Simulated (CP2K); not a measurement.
Consider 2-acetylthiazole at its PBE geometry (Å).

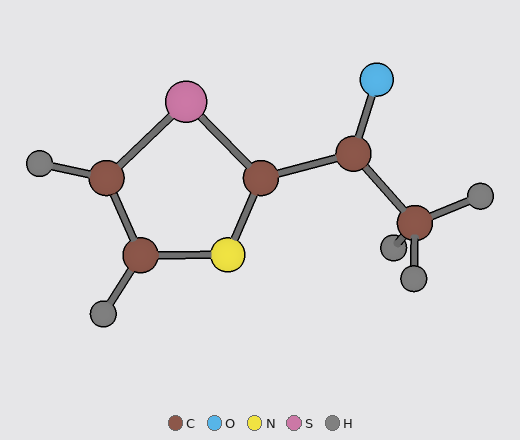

The molecule (carbon brown, oxygen blue, nitrogen yellow, sulfur pink, hydrogen grey).

```xyz
13

C    -2.2623    0.3527    0.3967
C    -1.2238   -0.7405    0.4495
O    -1.4718   -1.8956    0.8012
C     0.1569   -0.3736    0.0569
N     0.5512    0.8217   -0.3400
C     1.8881    0.8148   -0.6201
C     2.5239   -0.3982   -0.4361
S     1.4159   -1.5793    0.1069
H    -3.2343   -0.0553    0.6894
H    -1.9763    1.1765    1.0659
H    -2.3114    0.7832   -0.6130
H     2.3720    1.7278   -0.9621
H     3.5719   -0.6344   -0.5952
```

Method: CP2K XAS_TDP, all-electron GAPW, PBEh(45%), aug-cc-pVDZ, TDA, GW2X-corrected core level, ZORA, spin–orbit coupling.

Question: Where do the S L₂,₃-edge lines lie, and how strong are they?

Leading lines: S8 169.00 eV. The leading line of an atom is its first one with 35 % of the strongest within 2.5 eV of its lowest line over the strength cut. Core ionisation energies at this level: S8 171.74/171.83/172.90 eV; the 2p½ level lies 1.11 eV above the 2p3/2 pair.

The first six lines of each atom computed with a strength over 0.0003:

| atom | energy (eV) | states | strength, one atom | above the computed threshold |
| --- | --- | --- | --- | --- |
| S8 (bonded to 2 C) | 167.54 | 1 | 0.0005 |  |
|  | 167.63 | 2 | 0.0017 |  |
|  | 167.94 | 1 | 0.0019 |  |
|  | 168.68 | 2 | 0.0017 |  |
|  | 169.00 | 1 | 0.0035 |  |
|  | 169.76 | 2 | 0.0006 |  |

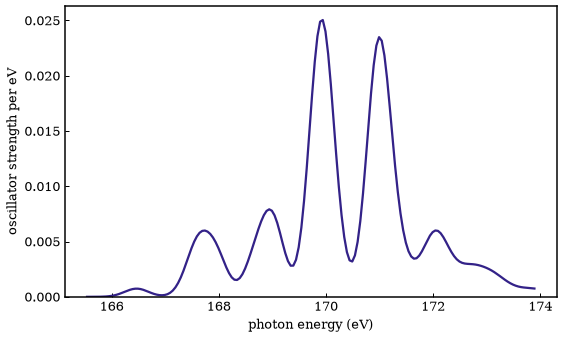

All atoms added, broadened by 0.5 eV.

Lines are vertical, at one geometry, with no vibrational structure. GW2X ionisation energies and lines can be off by 1 to 2 eV either way, and a good line position may hide errors that cancel. Rydberg lines, and the discretised continuum above threshold, depend on the basis and the box.

The run (CP2K, core-level spectrum, PBEh(45%), all-electron, C5H5NOS, 13 atoms, basis aug-cc-pVDZ) took 52 s on 2 threads of Arm Neoverse V1, shared host.

[Banner, clock and machine lines of the logs are left out without a mark of their own.]

[Logs are printed without paths, hosts, clocks, repeated set-up lines and the standing remarks that a program may print on its own settings, such as how far it seeks lower states.]

[Hosts, paths, dates, database ids (printed as entryN), source tags and the programs' standing remarks are cut or masked in the printed files.]
